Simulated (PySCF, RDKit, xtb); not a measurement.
# Solving [SiPF2]−, step by step, part 2 of 3

Given the formula [SiPF2]− (charge -1) and nothing else, which arrangement of the atoms is the most stable in the gas at 298.15 K, and what are its properties?

xtb, the unnamed code and PySCF; isolated molecules. Earlier steps stand in the parts before.

## (5) Third filter: density-functional geometries

3 candidates are relaxed at PBE0-D3(BJ)/def2-SVPD (chosen among the lowest in one piece). The first, c324:

The input, input.xyz:

```xyz
4

F      0.514286    -1.454189     0.903087
F      0.715837     0.844650     1.290838
P     -0.040720     0.270136    -1.968563
Si     0.374926    -0.094877    -0.021192
```

The input, job.py:

```python
from pyscf import gto, dft
from pyscf.geomopt.geometric_solver import kernel as optimise

molecule = gto.Mole()
molecule.atom = 'input.xyz'
molecule.max_memory = 3720
molecule.charge = -1
molecule.basis = 'def2-svpd'
molecule.spin = 0
molecule.verbose = 3
molecule.build()

calc0 = dft.RKS(molecule)
calc0.xc = 'pbe0'
calc0 = calc0.density_fit(auxbasis='def2-universal-jkfit')
calc0.max_cycle = 100
calc0.conv_tol = 1e-09
calc0.grids.level = 3
calc0.disp = 'd3bj'
converged, mol_eq = optimise(calc0, maxsteps=120, convergence_set='GAU')
print('converged:', converged)
print(mol_eq.tostring())

calc0.reset(mol_eq)
molecule = mol_eq
calc0.kernel()
if not calc0.converged:
    calc0 = calc0.newton().run(calc0.mo_coeff, calc0.mo_occ)
e_tot = calc0.e_tot
print('E(%s) = %.9f' % ('PBE0', e_tot))
```

Command:

```bash
OMP_NUM_THREADS=2 python job.py
```

Output:

```text
#|     Arguments passed to driver run_optimizer():      |#
convergence_set           GAU
maxiter                   120
----------------------------------------------------------
Custom engine selected.
Bonds will be generated from interatomic distances less than 1.20 times sum of covalent radii
12 internal coordinates being used (instead of 12 Cartesians)
Internal coordinate system (atoms numbered from 1):
Distance 1-4
Distance 2-4
Distance 3-4
Angle 1-4-3
Angle 2-4-3
Out-of-Plane 4-1-2-3
Translation-X 1-4
Translation-Y 1-4
Translation-Z 1-4
Rotation-A 1-4
Rotation-B 1-4
Rotation-C 1-4
> ===== Optimization Info: ====
> Job type: Energy minimization
> Maximum number of optimization cycles: 120
> Initial / maximum trust radius (Angstrom): 0.100 / 0.300
> Convergence Criteria:
> Will converge when all 5 criteria are reached:
>  |Delta-E| < 1.00e-06
>  RMS-Grad  < 3.00e-04
>  Max-Grad  < 4.50e-04
>  RMS-Disp  < 1.20e-03
>  Max-Disp  < 1.80e-03
> === End Optimization Info ===

Geometry optimization cycle 1
Cartesian coordinates (Angstrom)
 Atom        New coordinates             dX        dY        dZ
   F   0.514286  -1.454189   0.903087    0.000000  0.000000  0.000000
   F   0.715837   0.844650   1.290838   -0.000000  0.000000  0.000000
   P  -0.040720   0.270136  -1.968563    0.000000  0.000000  0.000000
  Si   0.374926  -0.094877  -0.021192    0.000000  0.000000  0.000000

WARN: Mole.unit (angstrom) is changed to Bohr

converged SCF energy = -829.895224497803
--------------- DFRKS_Scanner gradients ---------------
         x                y                z
0 F     0.0001866779     0.0154883074    -0.0024117665
1 F    -0.0023597891    -0.0140057189    -0.0075981118
2 P    -0.0031785508     0.0028227565    -0.0150665512
3 Si     0.0052588473    -0.0045405961     0.0249046426
----------------------------------------------
cycle 1: E = -829.895224498  dE = -829.895  norm(grad) = 0.0376668
Step    0 : Gradient = 1.883e-02/2.586e-02 (rms/max) Energy = -829.8952244978
Hessian Eigenvalues: 4.50000e-02 5.00000e-02 5.00000e-02 ... 3.19373e-01 4.26978e-01 4.27479e-01

Geometry optimization cycle 2
Cartesian coordinates (Angstrom)
 Atom        New coordinates             dX        dY        dZ
   F   0.494678  -1.549023   0.836338   -0.019608 -0.094834 -0.066749
   F   0.713647   0.965953   1.258866   -0.002190  0.121303 -0.031972
   P  -0.028329   0.258680  -1.902607    0.012391 -0.011456  0.065956
  Si   0.388262  -0.099932   0.018846    0.013336 -0.005055  0.040038
converged SCF energy = -829.894627508575
--------------- DFRKS_Scanner gradients ---------------
         x                y                z
0 F    -0.0022261607    -0.0052467160    -0.0091288980
1 F    -0.0012136769     0.0081618890    -0.0067252926
2 P    -0.0002380230     0.0000932419    -0.0004850245
3 Si     0.0038539598    -0.0030934797     0.0164025270
----------------------------------------------
cycle 2: E = -829.894627509  dE = 0.000596989  norm(grad) = 0.0228671
Step    1 : Displace = 9.482e-02/1.222e-01 (rms/max) Trust = 1.000e-01 (=) Grad = 1.143e-02/1.713e-02 (rms/max) E (change) = -829.8946275086 (+5.970e-04) Quality = -0.218
Hessian Eigenvalues: 4.50002e-02 4.99820e-02 5.00000e-02 ... 3.95956e-01 4.27225e-01 6.26307e-01

Geometry optimization cycle 3
Cartesian coordinates (Angstrom)
 Atom        New coordinates             dX        dY        dZ
   F   0.504815  -1.502847   0.874366    0.010137  0.046176  0.038028
   F   0.715242   0.909925   1.279031    0.001595 -0.056029  0.020165
   P  -0.034371   0.263797  -1.930640   -0.006041  0.005117 -0.028033
  Si   0.381162  -0.094010  -0.011572   -0.007101  0.005922 -0.030418
converged SCF energy = -829.896701378197
--------------- DFRKS_Scanner gradients ---------------
         x                y                z
0 F    -0.0007138315    -0.0004166990    -0.0027140334
1 F    -0.0005198664     0.0012211523    -0.0023907397
2 P    -0.0003204484     0.0001781289    -0.0009183909
3 Si     0.0015984415    -0.0011256087     0.0058473482
----------------------------------------------
cycle 3: E = -829.896701378  dE = -0.00207387  norm(grad) = 0.00738361
Step    2 : Displace = 4.766e-02/6.023e-02 (rms/max) Trust = 4.741e-02 (-) Grad = 3.692e-03/6.166e-03 (rms/max) E (change) = -829.8967013782 (-2.074e-03) Quality = 1.138
Hessian Eigenvalues: 4.49835e-02 4.99743e-02 4.99995e-02 ... 3.90294e-01 4.27224e-01 5.53416e-01

Geometry optimization cycle 4
Cartesian coordinates (Angstrom)
 Atom        New coordinates             dX        dY        dZ
   F   0.513030  -1.486446   0.889407    0.008216  0.016401  0.015041
   F   0.718899   0.895918   1.286346    0.003657 -0.014006  0.007315
   P  -0.031079   0.264453  -1.937289    0.003291  0.000656 -0.006649
  Si   0.365354  -0.089637  -0.016696   -0.015807  0.004373 -0.005124
converged SCF energy = -829.896801099664
--------------- DFRKS_Scanner gradients ---------------
         x                y                z
0 F     0.0003729352     0.0007131272    -0.0001949595
1 F     0.0002377957    -0.0008849756    -0.0004150570
2 P     0.0004399566    -0.0000342086    -0.0000280205
3 Si    -0.0011045156    -0.0000006094     0.0004235784
----------------------------------------------
cycle 4: E = -829.8968011  dE = -9.97215e-05  norm(grad) = 0.00181453
Step    3 : Displace = 1.673e-02/1.898e-02 (rms/max) Trust = 6.705e-02 (+) Grad = 9.073e-04/1.183e-03 (rms/max) E (change) = -829.8968010997 (-9.972e-05) Quality = 0.736
Hessian Eigenvalues: 4.83396e-02 4.99875e-02 4.99991e-02 ... 3.71157e-01 4.27220e-01 6.24124e-01

Geometry optimization cycle 5
Cartesian coordinates (Angstrom)
 Atom        New coordinates             dX        dY        dZ
   F   0.503732  -1.479826   0.898888   -0.009299  0.006620  0.009481
   F   0.708147   0.897076   1.291683   -0.010752  0.001157  0.005337
   P  -0.043877   0.264908  -1.934049   -0.012798  0.000455  0.003240
  Si   0.399597  -0.088678  -0.024536    0.034242  0.000959 -0.007840
converged SCF energy = -829.896716752131
--------------- DFRKS_Scanner gradients ---------------
         x                y                z
0 F    -0.0007566065     0.0008066373     0.0009528947
1 F    -0.0006620099    -0.0010549416     0.0006569592
2 P    -0.0008786457    -0.0000257793     0.0006350204
3 Si     0.0023347556     0.0001445445    -0.0023804814
----------------------------------------------
cycle 5: E = -829.896716752  dE = 8.43475e-05  norm(grad) = 0.00405321
Step    4 : Displace = 2.067e-02/3.547e-02 (rms/max) Trust = 6.705e-02 (=) Grad = 2.027e-03/3.337e-03 (rms/max) E (change) = -829.8967167521 (+8.435e-05) Quality = -1.585
Rejecting step - quality is lower than -1.0
Hessian Eigenvalues: 4.83396e-02 4.99875e-02 4.99991e-02 ... 3.71157e-01 4.27220e-01 6.24124e-01

Geometry optimization cycle 6
Cartesian coordinates (Angstrom)
 Atom        New coordinates             dX        dY        dZ
   F   0.507966  -1.485292   0.892719    0.004234 -0.005466 -0.006168
   F   0.713625   0.898357   1.288490    0.005479  0.001281 -0.003193
   P  -0.037395   0.264631  -1.935298    0.006482 -0.000277 -0.001249
  Si   0.382757  -0.089489  -0.019994   -0.016840 -0.000812  0.004542
converged SCF energy = -829.89681138495
--------------- DFRKS_Scanner gradients ---------------
         x                y                z
0 F    -0.0002376724     0.0003718966     0.0002203382
1 F    -0.0001890278    -0.0005636928     0.0000908744
2 P    -0.0002443563    -0.0000121475     0.0002096589
3 Si     0.0006696207     0.0000186609    -0.0007066033
----------------------------------------------
cycle 6: E = -829.896811385  dE = -9.46328e-05  norm(grad) = 0.00128722
Step    5 : Displace = 1.028e-02/1.777e-02 (rms/max) Trust = 1.034e-02 (x) Grad = 6.436e-04/9.737e-04 (rms/max) E (change) = -829.8968113850 (-1.029e-05) Quality = 0.251
Hessian Eigenvalues: 4.83804e-02 4.99939e-02 4.99980e-02 ... 3.70626e-01 4.27219e-01 4.71388e-01

Geometry optimization cycle 7
Cartesian coordinates (Angstrom)
 Atom        New coordinates             dX        dY        dZ
   F   0.510231  -1.486326   0.892666    0.002265 -0.001034 -0.000053
   F   0.715320   0.904949   1.287659    0.001695  0.006592 -0.000831
   P  -0.034607   0.264008  -1.933290    0.002787 -0.000624  0.002008
  Si   0.376463  -0.087966  -0.015054   -0.006294  0.001523  0.004939
converged SCF energy = -829.896821110716
--------------- DFRKS_Scanner gradients ---------------
         x                y                z
0 F    -0.0000893569    -0.0002009340    -0.0002307506
1 F     0.0000161980     0.0000814064    -0.0001334511
2 P    -0.0000080387     0.0000083068    -0.0000374401
3 Si     0.0000686539    -0.0000851322     0.0002043670
----------------------------------------------
cycle 7: E = -829.896821111  dE = -9.72577e-06  norm(grad) = 0.000426105
Step    6 : Displace = 5.094e-03/7.267e-03 (rms/max) Trust = 1.034e-02 (=) Grad = 2.131e-04/3.188e-04 (rms/max) E (change) = -829.8968211107 (-9.726e-06) Quality = 0.785
Hessian Eigenvalues: 4.19502e-02 4.99965e-02 4.99970e-02 ... 3.70333e-01 4.27217e-01 6.23960e-01

Geometry optimization cycle 8
Cartesian coordinates (Angstrom)
 Atom        New coordinates             dX        dY        dZ
   F   0.511826  -1.482048   0.897399    0.001595  0.004278  0.004733
   F   0.715060   0.907866   1.289128   -0.000260  0.002917  0.001469
   P  -0.034322   0.263652  -1.932051    0.000285 -0.000356  0.001238
  Si   0.375531  -0.085626  -0.013128   -0.000932  0.002340  0.001927
converged SCF energy = -829.896822115371
--------------- DFRKS_Scanner gradients ---------------
         x                y                z
0 F    -0.0000195606    -0.0001076350    -0.0000860757
1 F     0.0000652906    -0.0000715997    -0.0000286294
2 P     0.0000311802     0.0000074129    -0.0000466231
3 Si    -0.0000950312    -0.0000363273    -0.0000347949
----------------------------------------------
cycle 8: E = -829.896822115  dE = -1.00465e-06  norm(grad) = 0.00021059
Step    7 : Displace = 1.098e-03/1.223e-03 (rms/max) Trust = 1.462e-02 (+) Grad = 1.053e-04/1.392e-04 (rms/max) E (change) = -829.8968221154 (-1.005e-06) Quality = 0.538
Hessian Eigenvalues: 8.24032e-03 4.99951e-02 4.99997e-02 ... 3.75578e-01 4.27210e-01 9.38545e-01

Geometry optimization cycle 9
Cartesian coordinates (Angstrom)
 Atom        New coordinates             dX        dY        dZ
   F   0.518711  -1.461564   0.920583    0.006885  0.020484  0.023184
   F   0.712474   0.927664   1.295667   -0.002586  0.019798  0.006539
   P  -0.033749   0.261521  -1.923593    0.000573 -0.002130  0.008458
  Si   0.374538  -0.073307  -0.001856   -0.000993  0.012319  0.011272
converged SCF energy = -829.896821825723
--------------- DFRKS_Scanner gradients ---------------
         x                y                z
0 F     0.0001185532     0.0000112087     0.0002789202
1 F     0.0001872749    -0.0003384657     0.0002802221
2 P     0.0000930250     0.0000139299    -0.0000868448
3 Si    -0.0004203378     0.0000582710    -0.0006464626
----------------------------------------------
cycle 9: E = -829.896821826  dE = 2.89648e-07  norm(grad) = 0.000966703
Step    8 : Displace = 2.207e-03/2.527e-03 (rms/max) Trust = 1.462e-02 (=) Grad = 4.834e-04/7.733e-04 (rms/max) E (change) = -829.8968218257 (+2.896e-07) Quality = -0.042
Poor-quality step dominated by net translation/rotation detected; will project out net forces and torques past this point.
Hessian Eigenvalues: 1.64463e-03 4.99967e-02 4.99999e-02 ... 3.81021e-01 4.27211e-01 1.61517e+00

Geometry optimization cycle 10
Cartesian coordinates (Angstrom)
 Atom        New coordinates             dX        dY        dZ
   F   0.526722  -1.435729   0.949148    0.008011  0.025835  0.028565
   F   0.708253   0.955509   1.302968   -0.004222  0.027845  0.007301
   P  -0.033475   0.258698  -1.911850    0.000274 -0.002824  0.011743
  Si   0.375198  -0.057234   0.012961    0.000660  0.016073  0.014817
converged SCF energy = -829.896822481686
--------------- DFRKS_Scanner gradients ---------------
         x                y                z
0 F     0.0001764920     0.0000640896     0.0005046237
1 F     0.0002486512    -0.0004675051     0.0004817544
2 P     0.0001023859     0.0000204789    -0.0001091028
3 Si    -0.0005368710     0.0000830626    -0.0010033590
----------------------------------------------
cycle 10: E = -829.896822482  dE = -6.55963e-07  norm(grad) = 0.00145844
Step    9 : Displace = 1.082e-03/1.328e-03 (rms/max) Trust = 1.104e-03 (-) Grad = 7.217e-04/1.120e-03 (rms/max) E (change) = -829.8968224817 (-6.560e-07) Quality = 0.049
Hessian Eigenvalues: 7.99171e-03 4.99964e-02 5.00001e-02 ... 3.75771e-01 4.27215e-01 1.20039e+00

Geometry optimization cycle 11
Cartesian coordinates (Angstrom)
 Atom        New coordinates             dX        dY        dZ
   F   0.526540  -1.436252   0.948744   -0.000182 -0.000523 -0.000404
   F   0.708162   0.956119   1.302751   -0.000091  0.000611 -0.000218
   P  -0.033482   0.258663  -1.911505   -0.000007 -0.000035  0.000345
  Si   0.375475  -0.057297   0.013234    0.000277 -0.000063  0.000272
converged SCF energy = -829.896824570389
--------------- DFRKS_Scanner gradients ---------------
         x                y                z
0 F     0.0001481166    -0.0000083709     0.0004287826
1 F     0.0002343076    -0.0003728651     0.0004330799
2 P     0.0000985342     0.0000172325    -0.0000849646
3 Si    -0.0004900618     0.0000656211    -0.0009037759
----------------------------------------------
cycle 11: E = -829.89682457  dE = -2.0887e-06  norm(grad) = 0.00129068
Step   10 : Displace = 5.416e-04/6.700e-04 (rms/max) Trust = 5.412e-04 (-) Grad = 6.368e-04/1.009e-03 (rms/max) E (change) = -829.8968245704 (-2.089e-06) Quality = 1.143
Hessian Eigenvalues: 7.99892e-03 4.99965e-02 5.00001e-02 ... 3.57844e-01 4.27188e-01 6.74412e-01

Geometry optimization cycle 12
Cartesian coordinates (Angstrom)
 Atom        New coordinates             dX        dY        dZ
   F   0.526269  -1.436982   0.948163   -0.000271 -0.000730 -0.000581
   F   0.708017   0.956983   1.302431   -0.000144  0.000864 -0.000319
   P  -0.033503   0.258618  -1.911000   -0.000022 -0.000045  0.000505
  Si   0.375912  -0.057387   0.013629    0.000437 -0.000090  0.000395
converged SCF energy = -829.896826978088
--------------- DFRKS_Scanner gradients ---------------
         x                y                z
0 F     0.0001045363    -0.0000939007     0.0003078844
1 F     0.0002082429    -0.0002510810     0.0003452810
2 P     0.0000906914     0.0000134622    -0.0000550411
3 Si    -0.0004121944     0.0000354447    -0.0007260249
----------------------------------------------
cycle 12: E = -829.896826978  dE = -2.4077e-06  norm(grad) = 0.00102463
Step   11 : Displace = 7.783e-04/9.520e-04 (rms/max) Trust = 7.654e-04 (+) Grad = 5.015e-04/8.134e-04 (rms/max) E (change) = -829.8968269781 (-2.408e-06) Quality = 1.057
Hessian Eigenvalues: 7.99901e-03 4.99964e-02 5.00001e-02 ... 3.60218e-01 4.27177e-01 6.73880e-01

Geometry optimization cycle 13
Cartesian coordinates (Angstrom)
 Atom        New coordinates             dX        dY        dZ
   F   0.525793  -1.437936   0.947340   -0.000476 -0.000954 -0.000823
   F   0.707714   0.958076   1.301996   -0.000304  0.001093 -0.000435
   P  -0.033645   0.258616  -1.910260   -0.000141 -0.000002  0.000740
  Si   0.376829  -0.057530   0.014139    0.000917 -0.000144  0.000511
converged SCF energy = -829.896829268034
--------------- DFRKS_Scanner gradients ---------------
         x                y                z
0 F     0.0000303029    -0.0001740327     0.0001266067
1 F     0.0001543472    -0.0001138683     0.0001959528
2 P     0.0000650859     0.0000109008    -0.0000217004
3 Si    -0.0002577713    -0.0000148907    -0.0004298198
----------------------------------------------
cycle 13: E = -829.896829268  dE = -2.28995e-06  norm(grad) = 0.000615354
Step   12 : Displace = 1.114e-03/1.283e-03 (rms/max) Trust = 1.082e-03 (+) Grad = 2.893e-04/4.761e-04 (rms/max) E (change) = -829.8968292680 (-2.290e-06) Quality = 1.090
Hessian Eigenvalues: 7.99912e-03 4.99902e-02 5.00000e-02 ... 3.50744e-01 4.27159e-01 6.84235e-01

Geometry optimization cycle 14
Cartesian coordinates (Angstrom)
 Atom        New coordinates             dX        dY        dZ
   F   0.524682  -1.440121   0.944729   -0.001111 -0.002184 -0.002610
   F   0.707478   0.956635   1.301579   -0.000236 -0.001441 -0.000417
   P  -0.034126   0.259513  -1.910286   -0.000481  0.000898 -0.000027
  Si   0.378336  -0.058561   0.013468    0.001507 -0.001031 -0.000671
converged SCF energy = -829.896829756613
--------------- DFRKS_Scanner gradients ---------------
         x                y                z
0 F    -0.0000642919    -0.0001263378    -0.0000478415
1 F     0.0000643580    -0.0000967465     0.0000088757
2 P     0.0000017705     0.0000177536    -0.0000275683
3 Si    -0.0000087641    -0.0000776940    -0.0000669282
----------------------------------------------
cycle 14: E = -829.896829757  dE = -4.88579e-07  norm(grad) = 0.000218254
Step   13 : Displace = 1.099e-03/1.614e-03 (rms/max) Trust = 1.531e-03 (+) Grad = 3.071e-05/3.724e-05 (rms/max) E (change) = -829.8968297566 (-4.886e-07) Quality = 0.599
Hessian Eigenvalues: 7.99912e-03 4.99902e-02 5.00000e-02 ... 3.50744e-01 4.27159e-01 6.84235e-01
Converged! =D

converged: True
F           0.52468187       -1.44012064        0.94472938
F           0.70747751        0.95663533        1.30157928
P          -0.03412589        0.25951338       -1.91028635
Si          0.37833611       -0.05856109        0.01346828
converged SCF energy = -829.89682975664
E(PBE0) = -829.896829757
```

Wall time 44 s (2 threads of Arm Neoverse V2, shared host); peak memory 0.92 GiB.

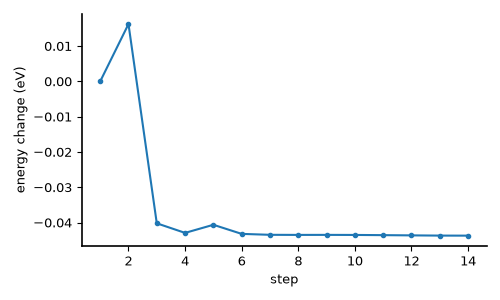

Energy along the run, all evaluated steps.

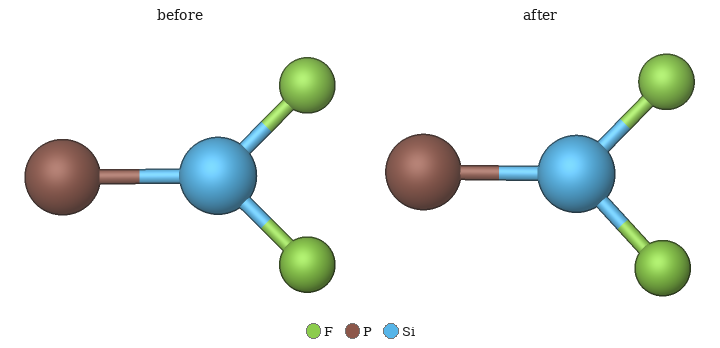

Before and after, at one scale.

After the run. Bond lengths: F1–Si4 1.673 Å, F2–Si4 1.673 Å, P3–Si4 1.993 Å. Angles: F1–Si4–F2 93.2°, F1–Si4–P3 133.4°, F2–Si4–P3 133.4°.

## (6) Ranking at PBE0-D3(BJ)/def2-SVPD

```
label     spin  r2SCAN-D4/def2-SVPD (kcal/mol)  PBE0-D3(BJ)/def2-SVPD, relaxed (kcal/mol)  time
 c324  singlet                             0.0                                        0.0  44 s
 c716  singlet                            29.7                                       26.5  39 s
 c491  singlet                            30.8                                       27.6  25 s
```

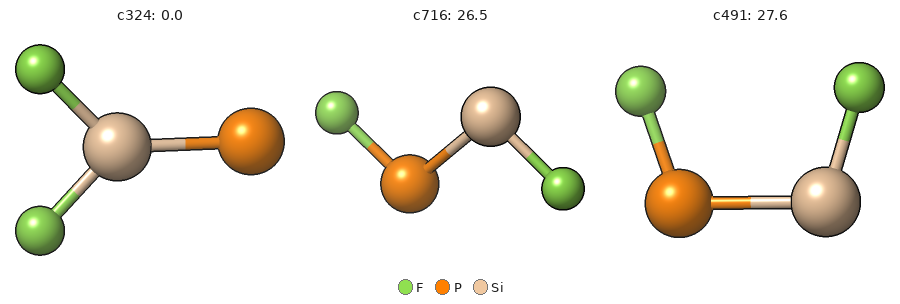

The relaxed structures, with energies at PBE0-D3(BJ)/def2-SVPD in kcal/mol.

## (7) Harmonic analysis of the finalists

The lowest few go on as finalists. In this search the thermal terms come from GFN2-xTB at its own nearest minimum. The first, c324:

The input, start.xyz:

```xyz
4
c324
F      0.524682    -1.440121     0.944729
F      0.707478     0.956635     1.301579
P     -0.034126     0.259513    -1.910286
Si     0.378336    -0.058561     0.013468
```

Command:

```bash
xtb start.xyz --gfn 2 --ohess tight --chrg -1
```

Output, shortened:

```text
[...]
         ::                     SUMMARY                     ::
         :::::::::::::::::::::::::::::::::::::::::::::::::::::
         :: total energy             -14.004793323391 Eh    ::
         :: gradient norm              0.000048299056 Eh/a0 ::
         :: HOMO-LUMO gap              2.412007730161 eV    ::
         ::.................................................::
         :: SCC energy               -14.054472272118 Eh    ::
         :: -> isotropic ES            0.148423597197 Eh    ::
         :: -> anisotropic ES          0.017629364526 Eh    ::
         :: -> anisotropic XC         -0.011693106795 Eh    ::
         :: -> dispersion             -0.002745754205 Eh    ::
         :: repulsion energy           0.049678948727 Eh    ::
         :: add. restraining           0.000000000000 Eh    ::
         :: total charge              -1.000000000000 e     ::
         :::::::::::::::::::::::::::::::::::::::::::::::::::::
[...]
          | TOTAL ENERGY              -14.004793323389 Eh   |
          | TOTAL ENTHALPY            -13.992550165105 Eh   |
          | TOTAL FREE ENERGY         -14.026295400943 Eh   |
          | GRADIENT NORM               0.000048592128 Eh/α |
[...]
```

## (8) Thermal terms of the finalists

As xtb prints them, at 298.15 K, with its own treatment of low modes:

| label | SMILES | spin | lowest mode (cm⁻¹) | zero-point (kcal/mol) | G − E (kcal/mol) |
| --- | --- | --- | --- | --- | --- |
| c324 | F[Si](F)=[P-] | singlet | 175 | 4.1 | -13.5 |
| c716 | F/[Si-]=P/F | singlet | 116 | 3.3 | -15.1 |
| c491 | F/[Si-]=P\F | singlet | 109 | 3.2 | -15.4 |

## (9) The final energy

Single points at CCSD(T)/def2-SVPD + MP2/def2-TZVPPD - MP2/def2-SVPD on the refined geometries decide the order.

c324, CCSD(T)/def2-SVPD:

Edit start.xyz of step 7 so:

```diff
@@ -1,3 +1,3 @@
 4
-c324
+F2PSi
 F      0.524682    -1.440121     0.944729
```

The input, calc.py:

```python
from pyscf import gto, scf, cc

mol = gto.M(
    atom='start.xyz',
    charge=-1,
    basis='def2-svpd',
    max_memory=3720,
    verbose=3,
)

mf = scf.RHF(mol)
mf.max_cycle = 100
mf.conv_tol = 1e-09
mf.kernel()
if not mf.converged:
    mf = mf.newton().run(mf.mo_coeff, mf.mo_occ)

mycc = cc.CCSD(mf, frozen=12)
mycc.kernel()
e_t = mycc.ccsd_t()
e_final = mycc.e_tot + e_t
print(f'total energy: {e_final:.8f} hartree')
```

Command:

```bash
OMP_NUM_THREADS=2 python calc.py
```

Output:

```text
converged SCF energy = -828.311684951994
E(CCSD) = -828.9442400381191  E_corr = -0.6325550861255841
CCSD(T) correction = -0.0221590835967771
total energy: -828.96639912 hartree
```

Run time: 18 s. Hardware: 2 threads of Arm Neoverse V2, shared host; peak memory 0.47 GiB.

(Part 2 of 3 ends here.)
